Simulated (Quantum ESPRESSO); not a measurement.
# 2H-WSe2 on 2H-MoSe2, AA' stacking, stepped through the field along the normal, part 2 of 4

What law, if any, do the results for 2H-WSe2 on 2H-MoSe2, AA' stacking follow against the field along the normal?

Quantum ESPRESSO 7.5; plane-wave DFT, PBE, GBRV ultrasoft pseudopotentials.

So far. Step 2 (Relaxing cell and ions of the reference):  The last row is no step: it is a fresh SCF in the final cell with a new plane-wave basis, +2 meV from the row before.

## (3) SCF with pw.x, 0 V/Å

The self-consistent run of this member.

Level of this step: plane-wave DFT, PBE, GBRV ultrasoft pseudopotentials (Quantum ESPRESSO 7.5).

Input file m0.scf.in:

```
&control
  prefix = 'm0.scf'
  outdir = './out'
  pseudo_dir = './pseudo'
  calculation = 'scf'
  tprnfor = .true.
  tefield = .true.
  dipfield = .true.
/
&system
  ibrav = 0
  nat = 6
  ntyp = 3
  ecutwfc = 40
  ecutrho = 200
  occupations = 'smearing'
  smearing = 'fd'
  degauss = 0.002
  edir = 3
  emaxpos = 0.97
  eopreg = 0.04
  eamp = 0.0
  nbnd = 32
/
&electrons
  conv_thr = 1e-09
  mixing_beta = 0.4
  electron_maxstep = 120
  mixing_mode = 'plain'
/
ATOMIC_SPECIES
  Se  78.9710  se_pbe_v1.uspp.F.UPF
  Mo  95.9500  mo_pbe_v1.uspp.F.UPF
  W   183.8400  w_pbe_v1.2.uspp.F.UPF
CELL_PARAMETERS angstrom
  3.28337072300000 0.00000000000000 0.00000000000000
  -1.64168536100000 2.84348245600000 0.00000000000000
  0.00000000000000 0.00000000000000 27.47141160700000
ATOMIC_POSITIONS crystal
  Se  0.333333333300 0.666666666700 0.319957533600
  Mo  0.000000000000 0.000000000000 0.380873024700
  Se  0.333333333300 0.666666666700 0.441780568100
  Se  0.000000000000 0.000000000000 0.553935896100
  W   0.333333333300 0.666666666700 0.615320774700
  Se  0.000000000000 0.000000000000 0.676704818000
K_POINTS automatic
  12 12 1 0 0 0
```

Command:

```bash
> OMP_NUM_THREADS=1 mpirun -n 4 pw.x -nk 4 -in m0.scf.in > m0.scf.out
```

The log of the run:

```text
[banner, memory and clock lines left out]
Program PWSCF v.7.5 starts
[citation notice left out]

[...]
bravais-lattice index     =            0
     lattice parameter (alat)  =       6.2047  a.u.
     unit-cell volume          =    1730.8046 (a.u.)^3
     number of atoms/cell      =            6
     number of atomic types    =            3
     number of electrons       =        52.00
     number of Kohn-Sham states=           32
     kinetic-energy cutoff     =      40.0000  Ry
     charge density cutoff     =     200.0000  Ry
     scf convergence threshold =      1.0E-09
     mixing beta               =       0.4000
     number of iterations used =            8  plain     mixing
     Exchange-correlation= SLA  PW   PBE  PBE
                           (   1   4   3   4   0   0   0)

[...]
PseudoPot. # 1 for Se read from file:
     ./pseudo/se_pbe_v1.uspp.F.UPF
     Pseudo is Ultrasoft + core correction, Zval =  6.0
     Generated by new atomic code, or converted to UPF format
     Using radial grid of  877 points,  6 beta functions with:
                l(1) =   0
                l(2) =   0
                l(3) =   1
                l(4) =   1
                l(5) =   2
                l(6) =   2
     Q(r) pseudized with  8 coefficients,  rinner =    1.300   1.300   1.300
                                                       1.300   1.300

     PseudoPot. # 2 for Mo read from file:
     ./pseudo/mo_pbe_v1.uspp.F.UPF
     Pseudo is Ultrasoft + core correction, Zval = 14.0
     Generated by new atomic code, or converted to UPF format
     Using radial grid of  889 points,  6 beta functions with:
                l(1) =   0
                l(2) =   0
                l(3) =   1
                l(4) =   1
                l(5) =   2
                l(6) =   2
     Q(r) pseudized with  6 coefficients,  rinner =    1.000   1.000   1.000
                                                       1.000   1.000

     PseudoPot. # 3 for W  read from file:
     ./pseudo/w_pbe_v1.2.uspp.F.UPF
     Pseudo is Ultrasoft + core correction, Zval = 14.0
     Generated by new atomic code, or converted to UPF format
     Using radial grid of  923 points,  8 beta functions with:
                l(1) =   0
                l(2) =   0
                l(3) =   0
                l(4) =   1
                l(5) =   1
                l(6) =   2
                l(7) =   2
                l(8) =   3
     Q(r) pseudized with  6 coefficients,  rinner =    1.350   1.350   1.350
                                                       1.350   1.350   1.350
                                                       1.350

     atomic species   valence    mass     pseudopotential
     Se                6.00    78.97100     Se( 1.00)
     Mo               14.00    95.95000     Mo( 1.00)
     W                14.00   183.84000     W ( 1.00)

     No symmetry found

[...]
number of k points=    74  Fermi-Dirac smearing, width (Ry)=  0.0020
[...]
Dense  grid:    82373 G-vectors     FFT dimensions: (  27,  27, 240)

     Smooth grid:    59273 G-vectors     FFT dimensions: (  25,  25, 216)

     Initial potential from superposition of free atoms

     starting charge      51.8983, renormalised to      52.0000

     negative rho (up, down):  6.540E-02 0.000E+00

     Adding external electric field

     Computed dipole along edir(3) :
        Dipole                0.6053 Ry au,          1.5386 Debye
        Dipole field          0.0044 Ry au,

        Potential amp.       -0.4381 Ry
        Total length         49.8369 bohr

     Starting wfcs are   42 randomized atomic wfcs

     per-process dynamical memory:   139.4 Mb

     Self-consistent Calculation

     iteration #  1     ecut=    40.00 Ry     beta= 0.40
     Davidson diagonalization with overlap
     ethr =  1.00E-02,  avg # of iterations =  2.1

     negative rho (up, down):  6.855E-02 0.000E+00

     Adding external electric field

     Computed dipole along edir(3) :
        Dipole              -19.2145 Ry au,        -48.8383 Debye
        Dipole field         -0.1395 Ry au,

        Potential amp.       13.9050 Ry
        Total length         49.8369 bohr

     total energy              =    -439.39312378 Ry
     estimated scf accuracy    <      53.55949365 Ry

     iteration #  2     ecut=    40.00 Ry     beta= 0.40
[...]
c_bands:  1 eigenvalues not converged
     c_bands:  1 eigenvalues not converged
     c_bands:  1 eigenvalues not converged
     c_bands:  1 eigenvalues not converged
     c_bands:  2 eigenvalues not converged
     c_bands:  1 eigenvalues not converged
     c_bands:  4 eigenvalues not converged
     c_bands:  1 eigenvalues not converged
     c_bands:  2 eigenvalues not converged
     c_bands:  3 eigenvalues not converged
     c_bands:  2 eigenvalues not converged
[...]
negative rho (up, down):  6.525E-02 0.000E+00

[...]
Dipole                0.5555 Ry au,          1.4119 Debye
[...]
total energy              =    -405.21442728 Ry
     estimated scf accuracy    <    6424.63033485 Ry

     iteration #  3     ecut=    40.00 Ry     beta= 0.40
[...]
negative rho (up, down):  6.374E-02 0.000E+00

[...]
Dipole                0.7972 Ry au,          2.0264 Debye
[...]
total energy              =    -443.17640124 Ry
     estimated scf accuracy    <    1918.51033117 Ry

     iteration #  4     ecut=    40.00 Ry     beta= 0.40
[...]
negative rho (up, down):  6.517E-02 0.000E+00

[...]
Dipole                1.0764 Ry au,          2.7360 Debye
[...]
total energy              =    -472.06259951 Ry
     estimated scf accuracy    <     143.24107308 Ry

     iteration #  5     ecut=    40.00 Ry     beta= 0.40
[...]
negative rho (up, down):  6.520E-02 0.000E+00

[...]
Dipole                0.6798 Ry au,          1.7279 Debye
[...]
total energy              =    -473.01797803 Ry
     estimated scf accuracy    <       5.30531629 Ry

     iteration #  6     ecut=    40.00 Ry     beta= 0.40
[...]
negative rho (up, down):  6.519E-02 0.000E+00

[...]
Dipole                0.6579 Ry au,          1.6722 Debye
[...]
total energy              =    -473.12127330 Ry
     estimated scf accuracy    <       0.64122173 Ry

[...]
iteration # 25     ecut=    40.00 Ry     beta= 0.40
[...]
negative rho (up, down):  6.857E-02 0.000E+00

[...]
Dipole                0.0046 Ry au,          0.0116 Debye
[...]
total energy              =    -473.15372677 Ry
     estimated scf accuracy    <       0.00000003 Ry

     iteration # 26     ecut=    40.00 Ry     beta= 0.40
[...]
negative rho (up, down):  6.858E-02 0.000E+00

[...]
Dipole                0.0046 Ry au,          0.0116 Debye
[...]
total energy              =    -473.15372677 Ry
     estimated scf accuracy    <          7.5E-09 Ry

     iteration # 27     ecut=    40.00 Ry     beta= 0.40
[...]
negative rho (up, down):  6.857E-02 0.000E+00

[...]
Dipole                0.0046 Ry au,          0.0117 Debye
[...]
total energy              =    -473.15372677 Ry
     estimated scf accuracy    <          1.0E-09 Ry

     iteration # 28     ecut=    40.00 Ry     beta= 0.40
[...]
negative rho (up, down):  6.857E-02 0.000E+00

[...]
Dipole                0.0045 Ry au,          0.0114 Debye
[...]
End of self-consistent calculation

          k = 0.0000 0.0000 0.0000 (  7401 PWs)   bands (ev):

   -71.7123 -58.6769 -35.9550 -35.8173 -35.8173 -32.8362 -32.6417 -32.6417
   -12.5204 -12.1458 -11.3279 -11.0737  -4.0894  -3.2518  -0.4513   0.0398
     0.0398   0.0495   0.0495   0.7502   1.0385   1.0385   1.1776   1.1776
     1.6896   2.4117   5.0591   5.0591   5.2645   5.2645   5.3466   5.3467

          k = 0.0000 0.0962 0.0000 (  7413 PWs)   bands (ev):

   -71.7116 -58.6752 -35.9521 -35.8333 -35.8212 -32.8324 -32.6601 -32.6459
   -12.4155 -12.0489 -11.2707 -11.0221  -3.9576  -3.1322  -0.5901  -0.2756
    -0.2064   0.1369   0.1520   0.3329   0.8781   0.9982   1.1027   1.2892
     1.6936   2.2985   4.7986   4.8997   5.0660   5.1119   5.1245   5.2083

[...]
the Fermi energy is     2.9649 ev

!    total energy              =    -473.15372677 Ry
     estimated scf accuracy    <          3.5E-10 Ry
     smearing contrib. (-TS)   =      -0.00000000 Ry
     internal energy E=F+TS    =    -473.15372677 Ry

     The total energy is F=E-TS. E is the sum of the following terms:
     one-electron contribution =   -2960.79794077 Ry
     hartree contribution      =    1486.60211198 Ry
     xc contribution           =    -179.59991174 Ry
     ewald contribution        =    1180.64201361 Ry
     electric field correction =       0.00000015 Ry

     convergence has been achieved in  28 iterations

     negative rho (up, down):  6.857E-02 0.000E+00

     Forces acting on atoms (cartesian axes, Ry/au):

     atom    1 type  1   force =     0.00000001    0.00000001   -0.00497453
     atom    2 type  2   force =    -0.00000001    0.00000002   -0.00230390
     atom    3 type  1   force =     0.00000002   -0.00000001   -0.00002218
     atom    4 type  1   force =     0.00000001   -0.00000001   -0.00002035
     atom    5 type  3   force =    -0.00000006   -0.00000001    0.00240595
     atom    6 type  1   force =     0.00000003   -0.00000000    0.00491500

     Total force =     0.007746     Total SCF correction =     0.000103

[...]
```

Run time: 5.3 min. Hardware: 4 MPI ranks of Arm Neoverse V1, shared host; peak memory 1.1 GiB.

This step gave:

```
free energy                          : -6437.5844 eV
Fermi energy                         : 2.965 eV
dipole along the normal              : 0.002373 e·Å
valence top, on the run's zero       : 2.412 eV
conduction bottom, on the run's zero : 3.624 eV
gap by band count                    : 1.212 eV
```

## (4) Potential by pp.x, 0 V/Å

plot_num = 11 writes the bare and Hartree potential, from which vacuum levels or, in a crystal, the mean potential are read.

Input file m0.pot.in:

```
&inputpp
  prefix = 'm0.scf'
  outdir = './out'
  filplot = 'm0.pot.dat'
  plot_num = 11
/
```

Command:

```bash
> OMP_NUM_THREADS=1 mpirun -n 4 pp.x -in m0.pot.in > m0.pot.out
```

The log of the run:

```text
[banner, memory and clock lines left out]
Program POST-PROC v.7.5 starts

          URL

     ./out/m0.scf.save/

     IMPORTANT: XC functional enforced from input :
     Exchange-correlation= PBE
                           (   1   4   3   4   0   0   0)
     Any further DFT definition will be discarded
     Please, verify this is what you really want

     negative rho (up, down):  6.857E-02 0.000E+00

     Adding external electric field

     Computed dipole along edir(3) :
        Dipole                0.0045 Ry au,          0.0114 Debye
        Dipole field          0.0000 Ry au,

        Potential amp.       -0.0032 Ry
        Total length         49.8369 bohr

     Calling punch_plot, plot_num =  11

     Adding external electric field

     Computed dipole along edir(3) :
        Dipole                0.0045 Ry au,          0.0114 Debye
        Dipole field          0.0000 Ry au,

        Potential amp.       -0.0032 Ry
        Total length         49.8369 bohr

     Writing data to file  m0.pot.dat
     Message from routine chdens:
     namelist plot not found or invalid, exiting
```

It took 1.4 s on 4 MPI ranks; peak memory 0.17 GiB; 5.2 s of CPU time.

This step gave:

| Quantity | Value |
| --- | --- |
| slope of the potential above | 5.66e-5 eV/Å |
| upper vacuum line continued to the top atoms, over the valence top | 4.989 eV |
| slope of the potential below | -4.29e-5 eV/Å |
| lower vacuum line continued to the bottom atoms, over the valence top | 5.035 eV |
| vacuum level at the upper face over the valence top of the mesh | 4.989 eV |
| vacuum level at the lower face over the valence top of the mesh | 5.035 eV |

The potential energy, planar mean oscillates, so the rows of the table below give means over windows of 2.5 Å about each position, cut where the curve ends. Its maxima inside the range that stand out by 2 % of the span (Å: eV): 9.6: -5.26, 11.3: -5.21, 13.6: 3.95, 16.0: -5.46, 17.7: -5.53. Its minima: 8.8: -16.6, 10.4: -25.3, 12.1: -16.6, 15.2: -16.6, 16.9: -11.3, 18.5: -16.5.

Electrostatic potential energy of an electron, with the sawtooth; zero at the highest filled level of the SCF mesh. Table of potential energy, planar mean by z; means over each step:

```csv
z (Å),"potential energy, planar mean (eV)"
0.0,5.03
2.5,5.03
5.0,5.03
7.5,0.160
10.0,-14.1
12.5,-5.70
15.0,-6.32
17.5,-10.2
20.0,1.13
22.5,4.99
25.0,4.99
```

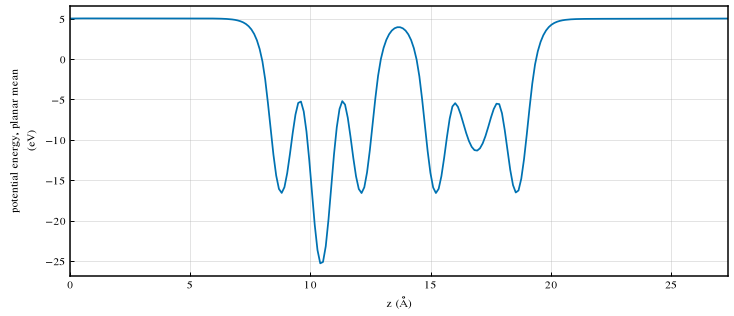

Potential energy, planar mean against z.

[end of part 2 of 4]

[Logs are printed without paths, hosts, clocks, repeated set-up lines and the standing remarks that a program may print on its own settings, such as how far it seeks lower states.]

[Hosts, paths, dates, database ids (printed as entryN), source tags and the programs' standing remarks are cut or masked in the printed files.]

[Maps of the electrostatic potential energy from the unnamed code leave out the sawtooth potential of an applied field or a dipole correction, so their vacuum need not be flat; planar profiles and work functions include it.]
